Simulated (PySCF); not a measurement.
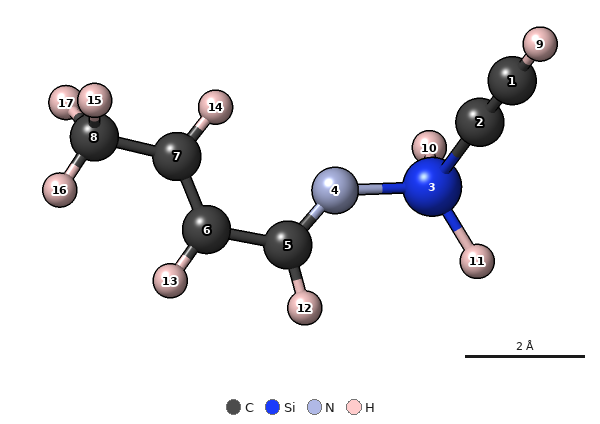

The structure (ball-and-stick view, seen at a tilt; atoms are numbered from 1 in the order of the input). Bond lengths as drawn: C–C 1.20 to 1.48 Å, C–H 1.05 to 1.10 Å, C–N 1.26 Å, C–Si 1.85 Å, H–Si 1.46 to 1.47 Å and N–Si 1.71 Å.

**Run report: C6H9NSi, spin–spin coupling calculation**

- system: C6H9NSi
- method: wB97X/pcseg-1 indirect spin-spin coupling, non-relativistic, gas phase (PySCF 2.14.0)

The geometry comes from this level: GFN2-xTB. Figures and captions count atoms from 1; the log counts them from 0 in places.

**Input file**
```
{"job": {"kind": "j", "xc": "wB97X", "basis": "pcseg-1"}, "charge": 0, "multiplicity": 1}
C     -3.681193     2.009005    -0.225229
C     -3.229834     0.899280    -0.135441
Si    -2.573212    -0.827257     0.001988
N     -0.872570    -0.620953    -0.035117
C      0.059760    -1.050048    -0.765259
C      1.447812    -0.696499    -0.542268
C      1.831718     0.137730     0.426579
C      3.233269     0.539155     0.702729
H     -4.070141     2.984203    -0.301718
H     -2.839412    -1.382614     1.330942
H     -3.202547    -1.632285    -1.058511
H     -0.115726    -1.723222    -1.617321
H      2.173511    -1.142720    -1.209672
H      1.067830     0.562857     1.064098
H      3.337371     1.619183     0.598341
H      3.929072     0.048574     0.026185
H      3.497294     0.287640     1.729765
```

The first line tells a small driver script what to run in PySCF; the rest is the geometry in Å.

Machine: 1 CPU thread, shared host.

Launched with:
```bash
OMP_NUM_THREADS=1 python <driver script> task.json out
```

**What the program printed**
```
coarse grid: 14784 points
cycle   1  E = -577.9311117605  dE =  1.208e+00  |g| = 4.948e-01  |ddm| = 4.320e+00
cycle   2  E = -577.9465906588  dE = -1.548e-02  |g| = 5.055e-01  |ddm| = 1.151e+00
cycle   3  E = -577.9999583497  dE = -5.337e-02  |g| = 7.463e-02  |ddm| = 5.831e-01
cycle   4  E = -578.0014995374  dE = -1.541e-03  |g| = 3.114e-02  |ddm| = 1.204e-01
cycle   5  E = -578.0017822355  dE = -2.827e-04  |g| = 9.822e-03  |ddm| = 4.985e-02
cycle   6  E = -578.0018099140  dE = -2.768e-05  |g| = 3.525e-03  |ddm| = 1.376e-02
cycle   7  E = -578.0018162692  dE = -6.355e-06  |g| = 1.327e-03  |ddm| = 8.008e-03
final grid: 138520 points
cycle   8  E = -578.0579670400  dE = -7.329e-05  |g| = 4.443e-03  |ddm| = 4.321e-02
cycle   9  E = -578.0579683909  dE = -1.351e-06  |g| = 4.221e-03  |ddm| = 9.253e-03
cycle  10  E = -578.0579722046  dE = -3.814e-06  |g| = 8.484e-04  |ddm| = 4.248e-03
cycle  11  E = -578.0579723912  dE = -1.866e-07  |g| = 3.257e-04  |ddm| = 1.451e-03
cycle  12  E = -578.0579724228  dE = -3.162e-08  |g| = 8.970e-05  |ddm| = 4.504e-04
cycle  13  E = -578.0579724267  dE = -3.871e-09  |g| = 5.713e-05  |ddm| = 2.081e-04
cycle  14  E = -578.0579724281  dE = -1.395e-09  |g| = 1.414e-05  |ddm| = 1.570e-04
cycle  15  E = -578.0579724282  dE = -9.163e-11  |g| = 5.622e-06  |ddm| = 3.897e-05
```

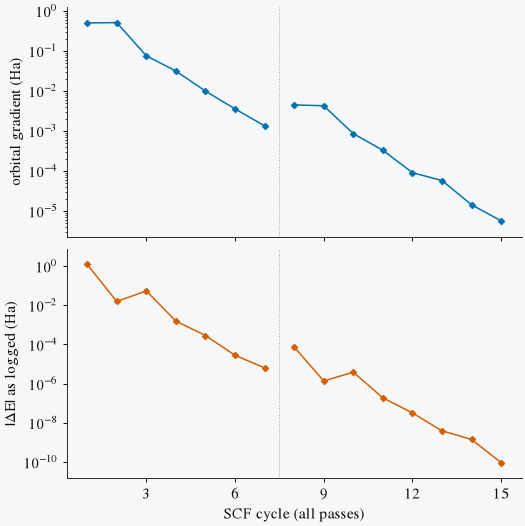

Convergence of the self-consistent field: orbital gradient and size of the energy change against the SCF cycle. The dotted line marks the change from a coarse to the final integration grid. The first 7 cycles use a coarse grid, the final grid takes over at cycle 8, and the field converges after 15 cycles in all.

```
converged SCF energy = -578.0579724282

Indirect spin-spin couplings (Hz)
  i      j    bonds     total        FC       PSO       DSO        SD
  0 C    1 C    1    147.829   142.498     5.257     0.074         -
  0 C    2 Si   2    -19.449   -18.274    -0.699     0.074    -0.549
  0 C    3 N    3     -1.383    -1.482     0.073     0.015     0.011
  0 C    4 C    4      0.612     0.646     0.016    -0.050         -
  0 C    6 C    6      0.175     0.179     0.007    -0.011         -
  0 C    8 H    1    205.571   207.665    -2.554     0.460         -
  0 C    9 H    3      3.326     3.283     0.369    -0.326         -
  0 C   10 H    3      3.247     3.180     0.376    -0.310         -
  1 C    2 Si   1   -108.800  -109.270     1.306    -0.108    -0.727
  1 C    3 N    2     -3.261    -3.286     0.010    -0.017     0.031
  1 C    4 C    3      4.328     4.320     0.046    -0.038         -
  1 C    5 C    4     -1.397    -1.389     0.013    -0.021         -
  1 C    6 C    5      1.407     1.416    -0.010     0.001         -
  1 C    7 C    6     -0.286    -0.282     0.010    -0.015         -
  1 C    8 H    2     31.574    27.579     5.211    -1.216         -
  1 C    9 H    2      2.025     2.239    -0.053    -0.161         -
  1 C   10 H    2      8.630     8.828    -0.085    -0.112         -
  1 C   11 H    4     -1.062    -0.978     0.062    -0.145         -
  1 C   12 H    5      0.222     0.284     0.098    -0.161         -
  1 C   13 H    6     -0.471    -0.531    -0.071     0.132         -
  1 C   14 H    7      0.905     0.912     0.014    -0.021         -
  1 C   16 H    7      0.838     0.861     0.044    -0.066         -
  2 Si   3 N    1     21.598    23.449    -2.149     0.046     0.252
  2 Si   4 C    2     -2.385    -2.366     0.053     0.053    -0.125
  2 Si   5 C    3    -11.112   -10.954    -0.113     0.046    -0.091
  2 Si   6 C    4      1.527     1.602    -0.069     0.026    -0.033
  2 Si   7 C    5     -0.330    -0.336    -0.017     0.028    -0.005
  2 Si   8 H    3     -3.247    -3.311    -0.168     0.284    -0.051
  2 Si   9 H    1   -226.152  -226.416     1.347    -0.279    -0.804
  2 Si  10 H    1   -201.507  -201.656     1.149    -0.276    -0.724
  2 Si  11 H    3     -9.596    -9.634     0.026     0.054    -0.043
  2 Si  12 H    4     -0.962    -0.967    -0.144     0.208    -0.059
  2 Si  13 H    5     -0.455    -0.504     0.026     0.012     0.010
  2 Si  14 H    6      0.945     0.904    -0.049     0.095    -0.005
  2 Si  16 H    6      0.788     0.749    -0.047     0.091    -0.005
  3 N    4 C    1    -23.467   -29.170     7.635    -0.089    -1.842
  3 N    5 C    2     -3.900    -4.806     0.033     0.005     0.868
  3 N    6 C    3     -7.387    -4.785    -0.622    -0.015    -1.965
  3 N    7 C    4      0.510     0.545    -0.018     0.014    -0.031
  3 N    8 H    4      0.505     0.433    -0.014     0.074     0.012
  3 N    9 H    2     -3.915    -4.131     0.168     0.031     0.017
  3 N   10 H    2     -0.664    -0.834     0.065     0.146    -0.042
  3 N   11 H    2      3.011     1.940     1.129     0.188    -0.246
  3 N   12 H    3     -2.913    -3.368     0.179     0.198     0.079
  3 N   13 H    4      0.866     0.982     0.049    -0.197     0.032
  3 N   14 H    5     -1.578    -1.609    -0.029     0.044     0.016
  3 N   15 H    5     -0.193    -0.260    -0.042     0.076     0.033
  3 N   16 H    5     -1.525    -1.562    -0.026     0.042     0.021
  4 C    5 C    1     72.746    74.812    -2.319     0.253         -
  4 C    6 C    2     -3.326    -4.038     0.725    -0.013         -
  4 C    7 C    3      5.948     5.856     0.153    -0.061         -
  4 C    9 H    3      5.211     5.411     0.146    -0.347         -
  4 C   10 H    3      1.011     1.223    -0.122    -0.090         -
  4 C   11 H    1    146.381   146.111    -0.741     1.011         -
  4 C   12 H    2      3.956     4.530    -0.402    -0.171         -
  4 C   13 H    3      6.115     6.221    -0.165     0.058         -
  4 C   14 H    4     -3.299    -3.214     0.141    -0.225         -
  4 C   15 H    4     -0.205    -0.190     0.170    -0.185         -
  4 C   16 H    4     -3.090    -3.005     0.144    -0.229         -
  5 C    6 C    1     87.598    97.103    -9.703     0.198         -
  5 C    7 C    2      1.327     1.709    -0.343    -0.040         -
  5 C    9 H    4     -1.769    -1.665     0.084    -0.188         -
  5 C   10 H    4      0.632     0.732     0.098    -0.198         -
  5 C   11 H    2     12.217    12.655    -0.264    -0.174         -
  5 C   12 H    1    141.273   140.260     0.088     0.926         -
  5 C   13 H    2     -2.603    -0.703    -1.556    -0.344         -
  5 C   14 H    3      8.979     9.179     0.147    -0.347         -
  5 C   15 H    3      4.338     4.641    -0.363     0.060         -
  5 C   16 H    3      8.892     9.092     0.158    -0.358         -
  6 C    7 C    1     52.726    53.929    -1.380     0.177         -
  6 C    9 H    5      1.699     1.754     0.020    -0.075         -
  6 C   11 H    3      4.167     4.280     0.361    -0.475         -
  6 C   12 H    2     -2.194    -0.307    -1.453    -0.434         -
  6 C   13 H    1    145.624   145.303    -0.557     0.878         -
  6 C   14 H    2     -9.036    -8.924     0.059    -0.170         -
  6 C   15 H    2     -2.703    -2.219    -0.267    -0.216         -
  6 C   16 H    2     -8.663    -8.534     0.044    -0.172         -
  7 C    9 H    6     -0.388    -0.351     0.067    -0.104         -
  7 C   11 H    4      0.172     0.221     0.230    -0.280         -
  7 C   12 H    3      5.364     5.478    -0.080    -0.034         -
  7 C   13 H    2      3.501     3.727     0.094    -0.320         -
  7 C   14 H    1    125.208   123.682     0.928     0.598         -
  7 C   15 H    1    125.742   124.282     0.839     0.621         -
  7 C   16 H    1    125.153   123.628     0.928     0.598         -
  8 H    9 H    4     -1.662    -1.096     0.620    -1.187         -
  8 H   10 H    4     -1.309    -0.765     0.616    -1.161         -
  8 H   11 H    6     -0.351    -0.021     0.400    -0.731         -
  8 H   12 H    7     -0.247    -0.004     0.348    -0.590         -
  9 H   10 H    2      8.767    10.403     0.496    -2.132         -
  9 H   11 H    4     -1.927    -1.216     0.481    -1.192         -
  9 H   13 H    6     -0.620    -0.662    -0.149     0.191         -
  9 H   14 H    7      0.935     1.113     0.267    -0.445         -
  9 H   15 H    7     -0.186     0.022     0.323    -0.531         -
  9 H   16 H    7      0.992     1.066     0.130    -0.204         -
 10 H   11 H    4      1.756     1.429    -0.404     0.731         -
 10 H   12 H    5     -0.232     0.040     0.393    -0.665         -
 10 H   13 H    6     -0.456     0.080     0.313    -0.848         -
 10 H   14 H    7     -0.412    -0.123     0.307    -0.596         -
 10 H   15 H    7     -0.217     0.032     0.302    -0.551         -
 10 H   16 H    7     -0.388    -0.094     0.311    -0.605         -
 11 H   12 H    3      1.806     1.600     0.082     0.124         -
 11 H   13 H    4     -1.330    -0.688     1.147    -1.789         -
 11 H   14 H    5      0.223     0.571     0.711    -1.059         -
 12 H   13 H    3      8.797    10.413     1.553    -3.169         -
 12 H   14 H    4     -3.066    -2.652     0.748    -1.163         -
 12 H   15 H    4      0.436    -0.039    -1.019     1.494         -
 12 H   16 H    4     -2.926    -2.492     0.786    -1.219         -
 13 H   14 H    3      3.719     3.866     0.550    -0.696         -
 13 H   15 H    3      8.798     9.865     1.832    -2.899         -
 13 H   16 H    3      3.872     3.998     0.518    -0.645         -
 14 H   15 H    2     -8.883    -8.258     2.170    -2.794         -
 14 H   16 H    2    -15.768   -15.254     2.184    -2.699         -
 15 H   16 H    2     -8.830    -8.201     2.172    -2.802         -
```

**Results in brief**

- outcome: converged
- total energy: −578.057972 hartree
- HOMO: −9.35 eV
- LUMO: 0.57 eV
- dipole moment: 1.90 D
- wall time: 61 s
- peak memory: 0.88 GiB

Settings chosen away from the usual ones: wB97X/pcseg-1.

Hardware: one thread of Arm Neoverse V1. The machine was shared with other jobs.
